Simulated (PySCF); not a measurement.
# C$_{3}$H$_{11}$GaS (Ga(H2S)Me3): what the fields show

```yaml
atoms:
  - { symbol: Ga, position_ang: [0.0526, 0.1049, -0.3372] }
  - { symbol: S, position_ang: [0.0607, 0.0966, 2.3835] }
  - { symbol: H, position_ang: [-1.2406, -0.2338, 2.5306] }
  - { symbol: H, position_ang: [0.4676, -1.1834, 2.5263] }
  - { symbol: C, position_ang: [2.0266, 0.0933, -0.5443] }
  - { symbol: H, position_ang: [2.2802, 0.0317, -1.6165] }
  - { symbol: H, position_ang: [2.4935, -0.7772, -0.0562] }
  - { symbol: H, position_ang: [2.4986, 1.0072, -0.1513] }
  - { symbol: C, position_ang: [-0.9374, 1.8142, -0.5304] }
  - { symbol: H, position_ang: [-0.9716, 2.0974, -1.5962] }
  - { symbol: H, position_ang: [-0.4401, 2.6384, 0.0049] }
  - { symbol: H, position_ang: [-1.9791, 1.7466, -0.1794] }
  - { symbol: C, position_ang: [-0.9362, -1.6082, -0.5455] }
  - { symbol: H, position_ang: [-1.9312, -1.5787, -0.0726] }
  - { symbol: H, position_ang: [-0.3813, -2.4659, -0.1323] }
  - { symbol: H, position_ang: [-1.0968, -1.8170, -1.6169] }
```

Geometry: PBE0-D3(BJ)/def2-SVP.

Computed with PySCF, wB97X-D/def2-SVPD, SCF density, gas phase.

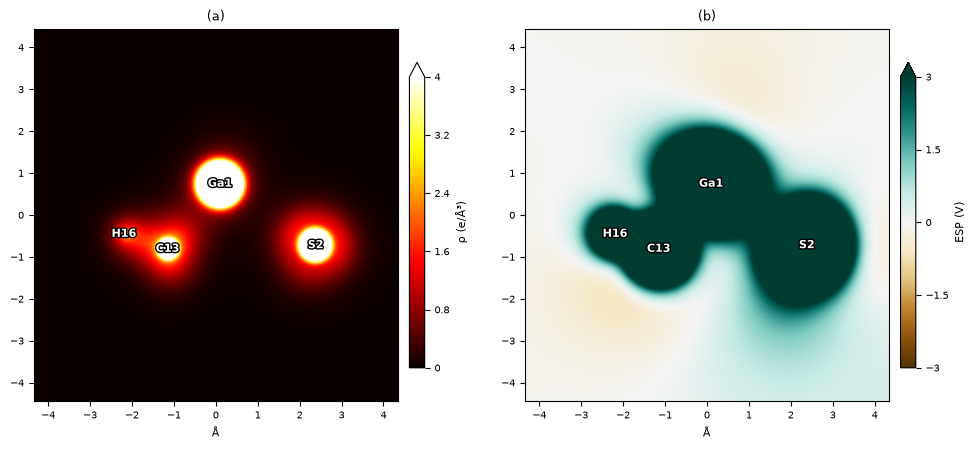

Figure 1. (a) total electron density; (b) molecular electrostatic potential on the plane of atoms Ga1, C13 and H16.

### Interpret the plot.

- The section cuts through Ga, S, C and H sites.
- C–Ga (1.99 Å): the density is about 0.77 e/Å³ at the midpoint.
- Ga–S (2.72 Å): ρ at the midpoint is about 0.24 e/Å³, with its minimum of 0.21 e/Å³ about 1.2 Å from Ga.
- C–H (1.10 Å): ρ at the midpoint is about 1.8 e/Å³.
- In this plane, outside the dense part of the molecule, the potential is most negative (−0.6 V) near C13.

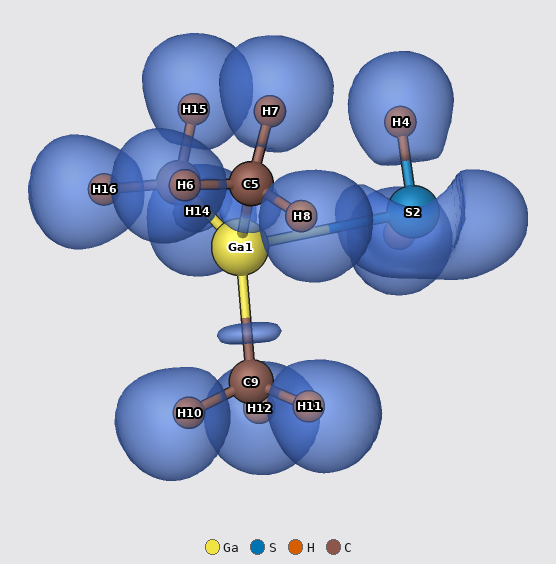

Figure 2. Isosurface of the electron localisation function at 0.85 (blue), seen at an oblique angle. Core shells and regions of very low density are left out.

### Describe the localisation domains.

The ELF exceeds this value in eleven regions around hydrogen nuclei, three lobes of the valence shell of C pointing towards Ga (polar bonds) and one region wrapped around S (its valence shell).


C–Ga (1.98 Å): the ELF peaks at about 0.95 in the valence shell of C, 0.7 Å from its nucleus, and is about 0.60 at the midpoint. Ga–S (2.72 Å): the ELF peaks at about 0.95 in the valence shell of S, 0.9 Å from its nucleus, and is about 0.45 at the midpoint.

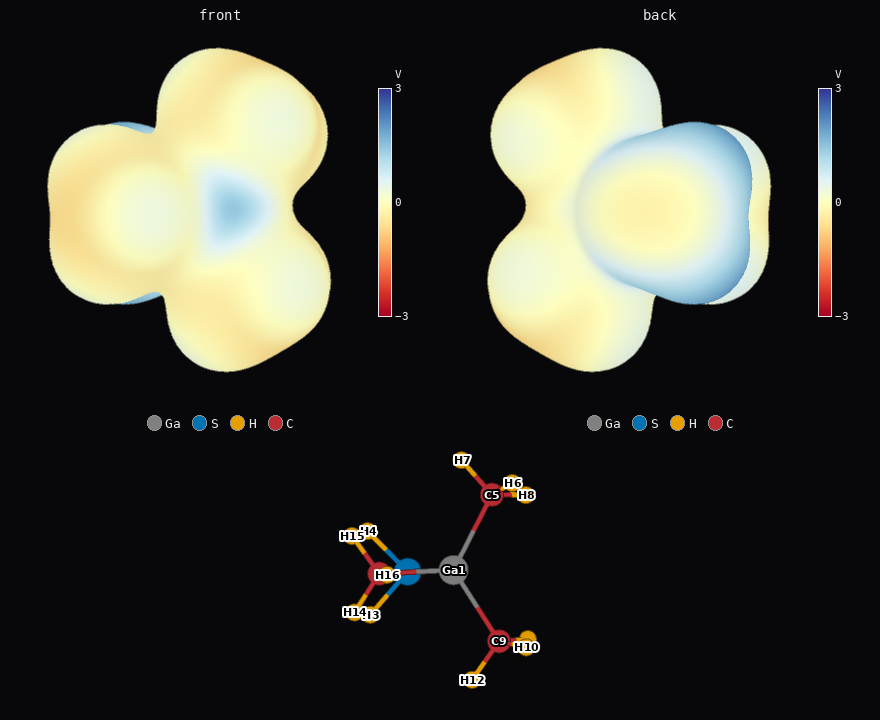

Figure 3. The molecular electrostatic potential painted on the density surface at 0.002 e/bohr³, seen from the front and from behind; the colour scale runs from red (negative) to blue (positive). The bare structure is drawn below in the same view.

### Where is the surface potential most negative and most positive?

The most negative region (about −0.6 V) lies over C5 and C9, the most positive (about +2.0 V) over H3 and H4.

Run time: the TDDFT wB97X-D/def2-SVPD run behind this (16 atoms in its input) took 34 s of wall time on one thread of AMD EPYC 9R45, with a peak memory of 0.98 GiB. The host was shared with other jobs.
